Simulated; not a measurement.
# tetragonal ZnSe monolayer: electron bands

Tetragonal ZnSe monolayer, a = 4.025 Å in the plane. The bands below were calculated with the PBE functional (a plane-wave cutoff of 420 eV and 12 × 12 × 1 k-points). Zero is the top of the valence band.

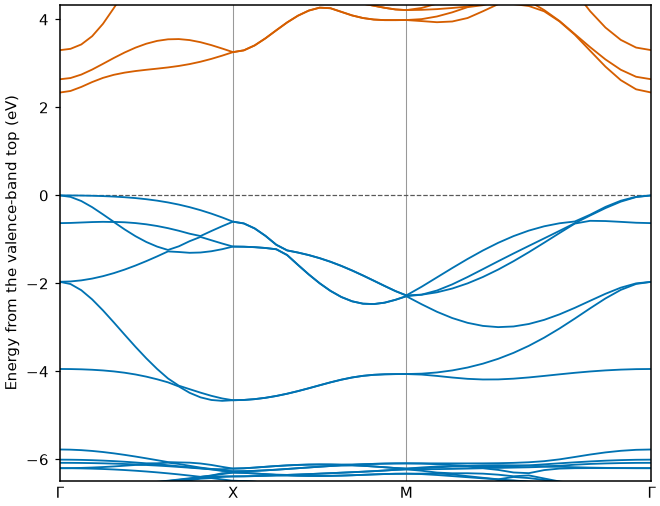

Both band edges lie at Γ on this path. The gap is 2.34 eV and direct on this path, to within 0.01 eV. The uppermost set of filled bands, six in number, spans 4.7 eV on these lines. Gaps from PBE tend to fall short of measured ones, often by a third or more. Spin–orbit coupling isn't included.

| point | highest filled (eV) | lowest empty (eV) | difference (eV) |
| --- | --- | --- | --- |
| Γ | 0.00 | 2.34 | 2.34 |
| X | −0.60 | 3.26 | 3.85 |
| M | −2.27 | 3.99 | 6.26 |

The run (SCF, bands and DOS, PBE-D3(BJ), ZnSe, 4 atoms, k-mesh 12×12×1, cutoff 420 eV) took 34 s on 2 threads of Arm Neoverse V2, shared host.
